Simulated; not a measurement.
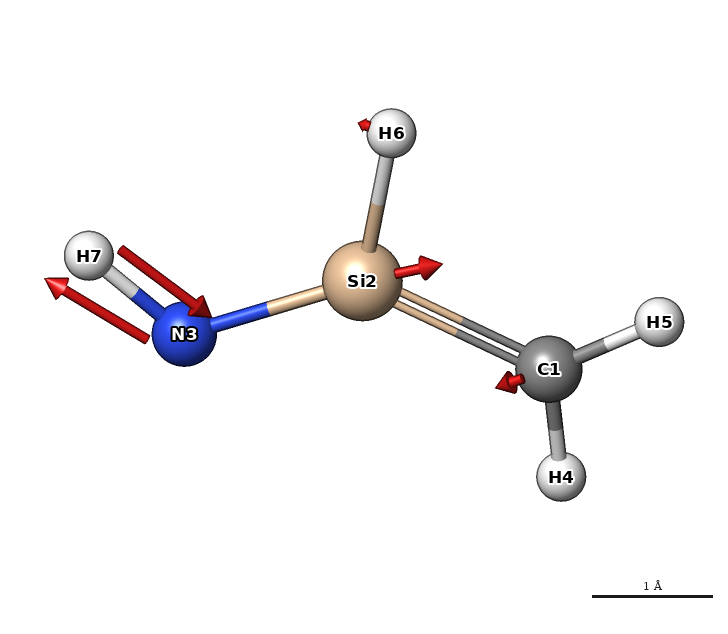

Arrows show the forces on the atoms, 0.4 Å of arrow for 1 eV/Å; forces under a tenth of the largest aren't drawn. State: charge −1, singlet. Level of theory: PBE0-D4/def2-TZVPPD.

Q: Which bond do the forces act along most?

A: N3–H7, now 1.082 Å: the forces pull its atoms together, so a first step downhill shortens it.

List the force components in the frame of the picture (x right, y up, z towards the viewer), in eV/Å.

| atom | Fx | Fy | Fz |
| --- | --- | --- | --- |
| C1 | −0.59 | −0.21 | −0.27 |
| Si2 | 1.00 | 0.21 | 0.37 |
| N3 | −2.17 | 1.30 | 0.53 |
| H4 | 0.12 | −0.14 | −0.05 |
| H5 | −0.03 | 0.19 | 0.10 |
| H6 | −0.26 | 0.08 | 0.01 |
| H7 | 1.93 | −1.44 | −0.69 |

The PBE0-D4/def2-TZVPPD run behind this (7 atoms in its input) took 1.8 s of wall time on 4 threads (processor not recorded). The program was a development build.
